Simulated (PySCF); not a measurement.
# MoOF3 radical: EPR parameters

What do calculations give for the EPR parameters of MoOF3 radical (`[O]=[Mo]([F])([F])[F]`)?

Computed with PySCF 2.14.0 and routines of our own; the level stands in each step. Atoms count from 0.

### 1 The system as given

5 atoms, charge 0, multiplicity 2; geometry from: GFN2-xTB.

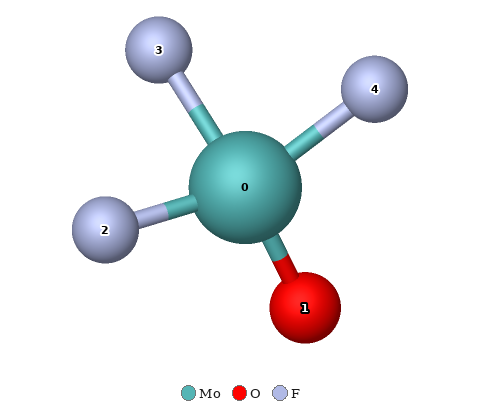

The starting geometry (molybdenum teal, oxygen red, fluorine light blue); sticks join atoms by distance alone.

### 2 Relaxing the molecule at PBE0-D3(BJ)/def2-SVP

What the job is given:

```
{"job": {"xc": "PBE0", "basis": "def2-SVP", "d3": "d3bj", "grid": 1, "maxiter": 30, "shake": 0.03, "kind": "geom"}, "charge": 0, "multiplicity": 2}
Mo     0.111060    -0.162500     0.086890
O      0.275700    -0.515400     1.620520
F      1.552930     0.585390    -0.345080
F     -0.536540     1.104450    -1.078470
F     -1.328300    -1.122420    -0.345980
```

On the command line:

```bash
OMP_NUM_THREADS=1 python heavy_run.py task.json out
```

This one command runs all jobs of the session in turn.

Output:

```text
step   0  E = -442.37766620  max force = 0.140036
step   1  E = -442.41675759  max force = 0.040791
step   2  E = -442.43131957  max force = 0.007860
step   3  E = -442.43770515  max force = 0.012095
step   4  E = -442.44039949  max force = 0.008292
step   5  E = -442.44224610  max force = 0.006306
step   6  E = -442.44237559  max force = 0.001207
step   7  E = -442.44243117  max force = 0.000977
step   8  E = -442.44244948  max force = 0.000962
step   9  E = -442.44246282  max force = 0.000681
step  10  E = -442.44247660  max force = 0.000871
step  11  E = -442.44248545  max force = 0.000844
step  12  E = -442.44250372  max force = 0.000422
step  13  E = -442.44251706  max force = 0.000294
optimisation converged
```

Wall time 92 s (1 thread of Arm Neoverse V1, shared host); peak memory 0.37 GiB.

Relaxation path:

| step | energy from step 0 (eV) | largest force component (eV/Å) |
| --- | --- | --- |
| 0 | 0.0000 | 7.2009 |
| 1 | -1.0637 | 2.0976 |
| 2 | -1.4600 | 0.4042 |
| 3 | -1.6337 | 0.6220 |
| 4 | -1.7071 | 0.4264 |
| 5 | -1.7573 | 0.3243 |
| 6 | -1.7608 | 0.0621 |
| 7 | -1.7623 | 0.0502 |
| 8 | -1.7628 | 0.0495 |
| 9 | -1.7632 | 0.0350 |
| 10 | -1.7636 | 0.0448 |
| 11 | -1.7638 | 0.0434 |
| 12 | -1.7643 | 0.0217 |
| 13 | -1.7647 | 0.0151 |

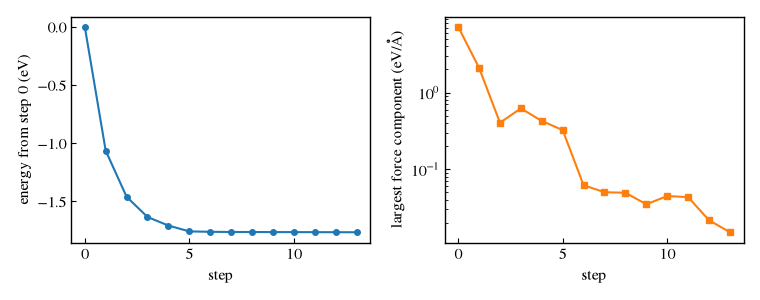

Energy and force, step by step.

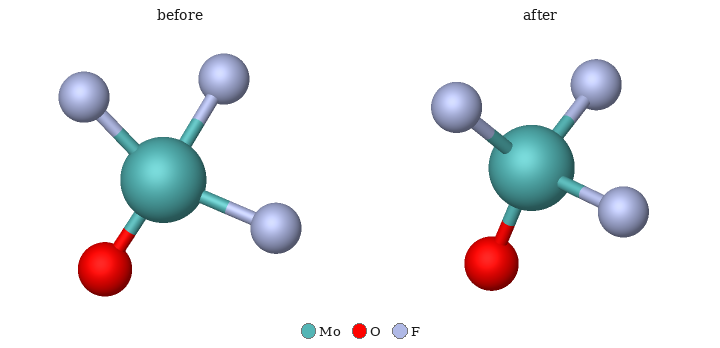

The geometry before (left) and after (right).

Distances of close pairs at the start and the end, largest changes first:

| bond | before (Å) | after (Å) | change (Å) |
| --- | --- | --- | --- |
| Mo0–F2 | 1.681 | 1.851 | +0.171 |
| Mo0–O1 | 1.582 | 1.647 | +0.065 |
| Mo0–F4 | 1.783 | 1.845 | +0.061 |
| Mo0–F3 | 1.839 | 1.851 | +0.012 |

The next job starts from the end point, and lists it.

| at the end point | value |
| --- | --- |
| point group (found at 0.08 Å tolerance) | Cs |
| rotational constants (GHz, main isotopes) | 3.439, 3.229, 2.996 |
| dipole moment (D) | 1.36 |
| ⟨S²⟩ | 0.754 |

### 3 EPR parameters: PBE0/pcH-1 Mo:dyall-v2z, spin–orbit

What the job is given:

```
{"job": {"kind": "hepr", "xc": "PBE0", "basis": {"default": "pcH-1", "Mo": "dyall-v2z"}, "rel": "so"}, "charge": 0, "multiplicity": 2}
Mo     0.056060     0.084227     0.111067
O     -0.174928    -0.137659     1.726664
F      1.780039    -0.072144    -0.545385
F     -0.873593     1.441360    -0.736918
F     -0.712728    -1.426265    -0.617548
```

Method: PBE0/pcH-1 Mo:dyall-v2z EPR parameters from three collinear SCF solutions, X2C with spin-orbit coupling, screened-nuclear two-electron part, Gaussian nuclei, gas phase.

Output:

```text
spin-free SCF
start: lowest of 5 solutions in x2c-SVPall, at 0.0000 0.0000 0.0000 0.0000 0.0000 Eh above it
final grid: 60424 points
cycle   1  E = -4423.0645315358  dE = -6.360e-01  |g| = 3.635e-01  |ddm| = 6.010e-01
cycle   2  E = -4423.0608477330  dE =  3.684e-03  |g| = 1.632e-01  |ddm| = 7.795e-02
cycle   3  E = -4423.0428217971  dE =  1.803e-02  |g| = 2.759e-01  |ddm| = 1.609e-01
cycle   4  E = -4423.0642237345  dE = -2.140e-02  |g| = 7.233e-02  |ddm| = 1.295e-01
cycle   5  E = -4423.0658676922  dE = -1.644e-03  |g| = 2.430e-02  |ddm| = 3.663e-02
cycle   6  E = -4423.0660603593  dE = -1.927e-04  |g| = 1.576e-03  |ddm| = 1.078e-02
cycle   7  E = -4423.0660608970  dE = -5.377e-07  |g| = 6.823e-04  |ddm| = 9.799e-04
cycle   8  E = -4423.0660610365  dE = -1.395e-07  |g| = 3.424e-04  |ddm| = 4.125e-04
cycle   9  E = -4423.0660610810  dE = -4.453e-08  |g| = 6.202e-05  |ddm| = 1.909e-04
cycle  10  E = -4423.0660610936  dE = -1.260e-08  |g| = 3.054e-05  |ddm| = 2.287e-04
cycle  11  E = -4423.0660610983  dE = -4.738e-09  |g| = 1.389e-05  |ddm| = 1.769e-04
converged SCF energy = -4423.0660610983
two-component SCF, magnetisation along principal axis 1
cycle   1  E = -4422.8493978283  dE = -4.423e+03  |FDS-SDF| = 4.837e+01
cycle   2  E = -4423.3282086349  dE = -4.788e-01  |FDS-SDF| = 1.789e-01
cycle   3  E = -4423.3284666614  dE = -2.580e-04  |FDS-SDF| = 6.978e-03
cycle   4  E = -4423.3285013793  dE = -3.472e-05  |FDS-SDF| = 5.068e-03
cycle   5  E = -4423.3285135659  dE = -1.219e-05  |FDS-SDF| = 4.079e-03
cycle   6  E = -4423.3285272584  dE = -1.369e-05  |FDS-SDF| = 2.634e-03
cycle   7  E = -4423.3285438063  dE = -1.655e-05  |FDS-SDF| = 1.701e-03
cycle   8  E = -4423.3285512067  dE = -7.400e-06  |FDS-SDF| = 1.248e-03
cycle   9  E = -4423.3285570261  dE = -5.819e-06  |FDS-SDF| = 6.433e-04
cycle  10  E = -4423.3285595740  dE = -2.548e-06  |FDS-SDF| = 4.150e-04
cycle  11  E = -4423.3285603073  dE = -7.333e-07  |FDS-SDF| = 2.868e-04
cycle  12  E = -4423.3285606173  dE = -3.100e-07  |FDS-SDF| = 2.248e-04
cycle  13  E = -4423.3285607234  dE = -1.061e-07  |FDS-SDF| = 8.152e-05
cycle  14  E = -4423.3285607405  dE = -1.703e-08  |FDS-SDF| = 2.572e-05
converged, E = -4423.3285607405
two-component SCF, magnetisation along principal axis 2
cycle   1  E = -4422.8493978284  dE = -4.423e+03  |FDS-SDF| = 4.837e+01
cycle   2  E = -4423.3282086747  dE = -4.788e-01  |FDS-SDF| = 1.789e-01
cycle   3  E = -4423.3284675951  dE = -2.589e-04  |FDS-SDF| = 6.996e-03
cycle   4  E = -4423.3285034143  dE = -3.582e-05  |FDS-SDF| = 5.094e-03
cycle   5  E = -4423.3285162293  dE = -1.282e-05  |FDS-SDF| = 4.111e-03
cycle   6  E = -4423.3285307270  dE = -1.450e-05  |FDS-SDF| = 2.683e-03
cycle   7  E = -4423.3285487869  dE = -1.806e-05  |FDS-SDF| = 1.758e-03
cycle   8  E = -4423.3285571975  dE = -8.411e-06  |FDS-SDF| = 1.308e-03
cycle   9  E = -4423.3285640046  dE = -6.807e-06  |FDS-SDF| = 6.917e-04
cycle  10  E = -4423.3285671179  dE = -3.113e-06  |FDS-SDF| = 4.577e-04
cycle  11  E = -4423.3285680785  dE = -9.607e-07  |FDS-SDF| = 3.269e-04
cycle  12  E = -4423.3285685413  dE = -4.627e-07  |FDS-SDF| = 2.607e-04
cycle  13  E = -4423.3285687242  dE = -1.829e-07  |FDS-SDF| = 1.125e-04
cycle  14  E = -4423.3285687731  dE = -4.884e-08  |FDS-SDF| = 5.721e-05
cycle  15  E = -4423.3285687833  dE = -1.021e-08  |FDS-SDF| = 5.543e-05
converged, E = -4423.3285687833
two-component SCF, magnetisation along principal axis 3
cycle   1  E = -4422.8493978284  dE = -4.423e+03  |FDS-SDF| = 4.837e+01
cycle   2  E = -4423.3282085626  dE = -4.788e-01  |FDS-SDF| = 1.789e-01
cycle   3  E = -4423.3284672905  dE = -2.587e-04  |FDS-SDF| = 6.995e-03
cycle   4  E = -4423.3285032790  dE = -3.599e-05  |FDS-SDF| = 5.100e-03
cycle   5  E = -4423.3285163875  dE = -1.311e-05  |FDS-SDF| = 4.121e-03
cycle   6  E = -4423.3285313487  dE = -1.496e-05  |FDS-SDF| = 2.708e-03
cycle   7  E = -4423.3285506298  dE = -1.928e-05  |FDS-SDF| = 1.828e-03
cycle   8  E = -4423.3285604185  dE = -9.789e-06  |FDS-SDF| = 1.404e-03
cycle   9  E = -4423.3285695080  dE = -9.090e-06  |FDS-SDF| = 8.199e-04
cycle  10  E = -4423.3285746896  dE = -5.182e-06  |FDS-SDF| = 5.463e-04
cycle  11  E = -4423.3285763599  dE = -1.670e-06  |FDS-SDF| = 3.840e-04
cycle  12  E = -4423.3285770723  dE = -7.124e-07  |FDS-SDF| = 2.997e-04
cycle  13  E = -4423.3285772945  dE = -2.222e-07  |FDS-SDF| = 1.178e-04
cycle  14  E = -4423.3285773404  dE = -4.590e-08  |FDS-SDF| = 5.549e-05
cycle  15  E = -4423.3285773486  dE = -8.182e-09  |FDS-SDF| = 5.561e-05
converged, E = -4423.3285773486

g tensor 1.77861 1.92721 1.95918   isotropic 1.88833

Hyperfine (MHz)
atom isotope      a_iso        A1        A2        A3
  0   95Mo      173.78     113.82     127.58     279.93
  1    17O        2.49      -7.37       0.76      14.08
  2    19F       86.95     -71.28      14.54     317.59
  3    19F       82.47     -64.28      15.34     296.34
  4    19F       89.91    -144.14      10.03     403.84

Field gradients (au) and densities at the nuclei (bohr^-3)
atom        Vxx        Vyy        Vzz        centre      nuclear mean
  0 Mo     0.2093     1.1703    -1.3795      89399.810      87979.907
  1 O     -0.1272    -0.2511     0.3783        313.034        313.024
  2 F     -0.1949    -0.6840     0.8789        451.690        451.670
  3 F     -0.1706    -0.6670     0.8376        451.691        451.671
  4 F     -0.4383    -0.8243     1.2626        451.701        451.681
without picture change
  0 Mo                          -1.4568                    173378.682
```

It took 4.1 min on 1 thread of Arm Neoverse V1, shared host; peak memory 0.94 GiB.

From this job:

| quantity | value |
| --- | --- |
| g(iso) | 1.8883 |

Mulliken spin populations:

| atom | value (e) |
| --- | --- |
| Mo0 | 0.92 |
| O1 | -0.05 |
| F2 | 0.04 |
| F3 | 0.03 |
| F4 | 0.06 |

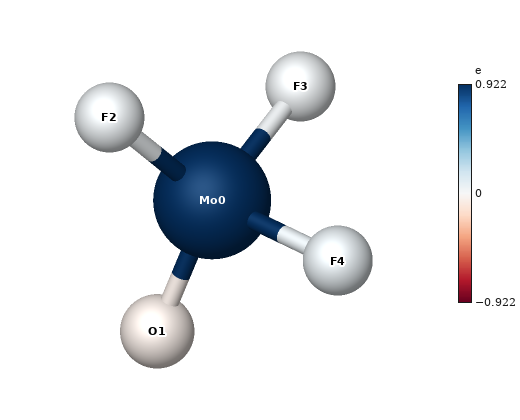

Mulliken spin populations, as colours on the atoms.

The fields below are evaluated on a grid from the run's orbitals.

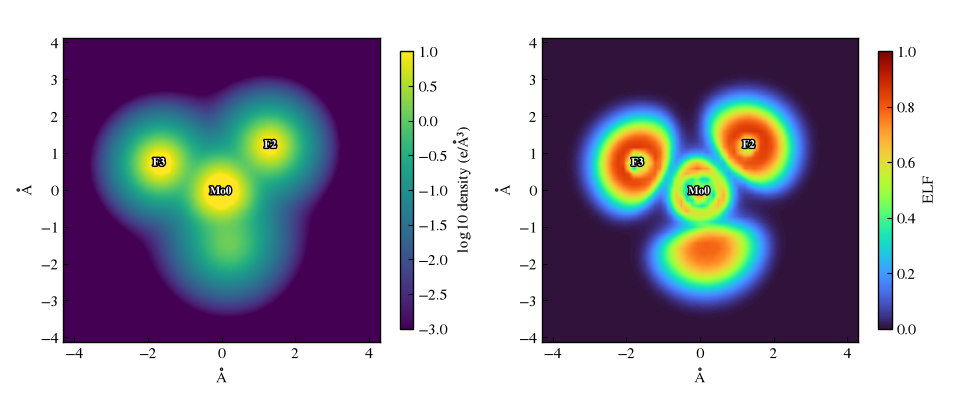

Density (left) and ELF (right) in a plane through or near 3 of the atoms.

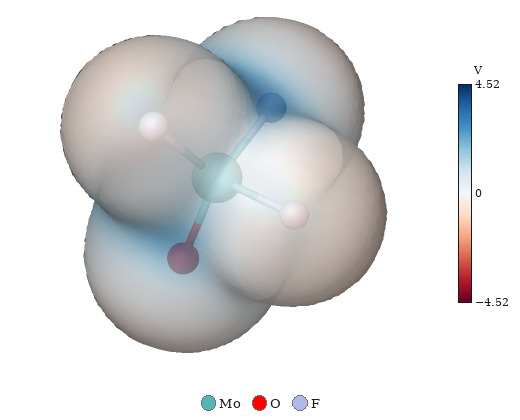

The potential that a unit positive charge feels on the 0.002 e/bohr³ surface, from -0.69 V near F4 to 4.52 V near Mo0.

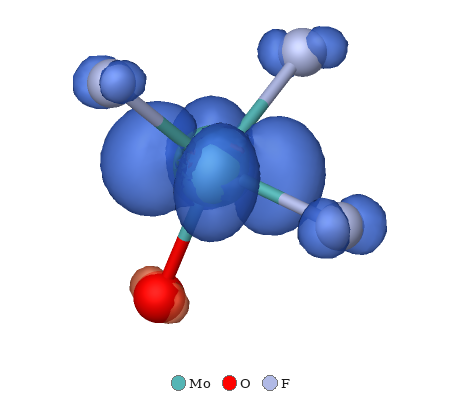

Spin density at ±0.1 e/Å³ (alpha excess blue, beta excess red).

### 4 EPR parameters: PBE0/pcH-1 Mo:dyall-v2z, spin-free

What the job is given:

```
{"job": {"kind": "hepr", "xc": "PBE0", "basis": {"default": "pcH-1", "Mo": "dyall-v2z"}, "rel": "sf"}, "charge": 0, "multiplicity": 2}
Mo     0.056060     0.084227     0.111067
O     -0.174928    -0.137659     1.726664
F      1.780039    -0.072144    -0.545385
F     -0.873593     1.441360    -0.736918
F     -0.712728    -1.426265    -0.617548
```

Method: PBE0/pcH-1 Mo:dyall-v2z EPR parameters from three collinear SCF solutions, X2C without spin-orbit coupling, Gaussian nuclei, gas phase.

Output:

```text
spin-free SCF
start: lowest of 5 solutions in x2c-SVPall, at 0.0000 0.0000 0.0000 0.0000 0.0000 Eh above it
final grid: 60424 points
cycle   1  E = -4423.0645315358  dE = -6.360e-01  |g| = 3.635e-01  |ddm| = 6.010e-01
cycle   2  E = -4423.0608477330  dE =  3.684e-03  |g| = 1.632e-01  |ddm| = 7.795e-02
cycle   3  E = -4423.0428217971  dE =  1.803e-02  |g| = 2.759e-01  |ddm| = 1.609e-01
cycle   4  E = -4423.0642237345  dE = -2.140e-02  |g| = 7.233e-02  |ddm| = 1.295e-01
cycle   5  E = -4423.0658676922  dE = -1.644e-03  |g| = 2.430e-02  |ddm| = 3.663e-02
cycle   6  E = -4423.0660603593  dE = -1.927e-04  |g| = 1.576e-03  |ddm| = 1.078e-02
cycle   7  E = -4423.0660608970  dE = -5.377e-07  |g| = 6.823e-04  |ddm| = 9.799e-04
cycle   8  E = -4423.0660610365  dE = -1.395e-07  |g| = 3.424e-04  |ddm| = 4.125e-04
cycle   9  E = -4423.0660610810  dE = -4.453e-08  |g| = 6.202e-05  |ddm| = 1.909e-04
cycle  10  E = -4423.0660610936  dE = -1.260e-08  |g| = 3.054e-05  |ddm| = 2.287e-04
cycle  11  E = -4423.0660610983  dE = -4.738e-09  |g| = 1.389e-05  |ddm| = 1.769e-04
converged SCF energy = -4423.0660610983
two-component SCF, magnetisation along principal axis 1
cycle   1  E = -4423.0660610976  dE = -4.423e+03  |FDS-SDF| = 1.964e-05
cycle   2  E = -4423.0660610981  dE = -5.293e-10  |FDS-SDF| = 1.925e-05
converged, E = -4423.0660610981
two-component SCF, magnetisation along principal axis 2
cycle   1  E = -4423.0660610976  dE = -4.423e+03  |FDS-SDF| = 1.964e-05
cycle   2  E = -4423.0660610981  dE = -5.675e-10  |FDS-SDF| = 1.925e-05
converged, E = -4423.0660610981
two-component SCF, magnetisation along principal axis 3
cycle   1  E = -4423.0660610976  dE = -4.423e+03  |FDS-SDF| = 1.964e-05
cycle   2  E = -4423.0660610981  dE = -5.202e-10  |FDS-SDF| = 1.925e-05
converged, E = -4423.0660610981

g tensor 2.00228 2.00228 2.00255   isotropic 2.00237

Hyperfine (MHz)
atom isotope      a_iso        A1        A2        A3
  0   95Mo      147.49     108.25     113.11     221.09
  1    17O        3.51      -9.01       4.06      15.47
  2    19F       76.18     -60.43     -37.97     326.95
  3    19F       71.59     -56.36     -33.41     304.55
  4    19F       74.07    -117.63     -86.06     425.91

Field gradients (au) and densities at the nuclei (bohr^-3)
atom        Vxx        Vyy        Vzz        centre      nuclear mean
  0 Mo     0.2024     1.1809    -1.3832      89380.208      87960.284
  1 O     -0.1283    -0.2521     0.3804        313.034        313.024
  2 F     -0.1937    -0.6860     0.8797        451.690        451.670
  3 F     -0.1691    -0.6688     0.8380        451.691        451.671
  4 F     -0.4372    -0.8284     1.2656        451.701        451.681
without picture change
  0 Mo                          -1.4609                    173381.518
```

It took 75 s on 1 thread of Arm Neoverse V1, shared host; peak memory 0.87 GiB.

From this job:

| quantity | value |
| --- | --- |
| g(iso) | 2.0024 |

### 5 Results

| quantity | value |
| --- | --- |
| point group | Cs |
| rotational constants (main isotopes) | 3.44, 3.23, 3.00 GHz |
| g(iso) (step 3, PBE0/pcH-1 Mo:dyall-v2z, spin–orbit) | 1.8883 |
| a(iso) (step 3, PBE0/pcH-1 Mo:dyall-v2z, spin–orbit) | 95Mo Mo0 173.8, 19F F4 89.9, 19F F2 87.0 MHz |
| surface potential, least and greatest | -0.69 V and 4.52 V |
| g(iso) (step 4, PBE0/pcH-1 Mo:dyall-v2z, spin-free) | 2.0024 |
| a(iso) (step 4, PBE0/pcH-1 Mo:dyall-v2z, spin-free) | 95Mo Mo0 147.5, 19F F2 76.2, 19F F4 74.1 MHz |

What this shows: The start was shaken at random, so part of the energy gained undoes that. Over 13 steps the energy fell by 1.765 eV; of the close pairs, Mo0–F2 changed most, 1.681 to 1.851 Å. Without spin-orbit coupling g stays near the free electron's, so those rows hold no g shift.
